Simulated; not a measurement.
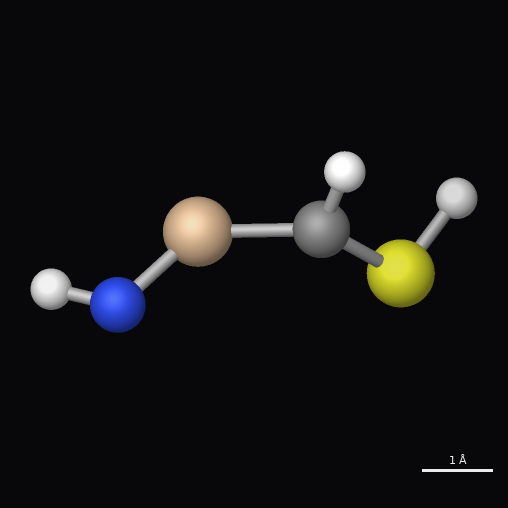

Source: calculation with the program.

The picture shows a molecular structure as a ball-and-stick model. Every bond is drawn as one stick, whatever its order. Colours: nitrogen blue, silicon light orange, carbon grey, sulfur yellow, hydrogen white.

Description:

Formula CH3NSSi. The point group is C1. Coordination, clear cases only: 1 N bent; 1 Si bent; 1 S bent.

The run behind this (7 atoms in its input) took 21 s of wall time on 2 threads of Arm Neoverse V1. The host was shared with other jobs. The program was a development build.
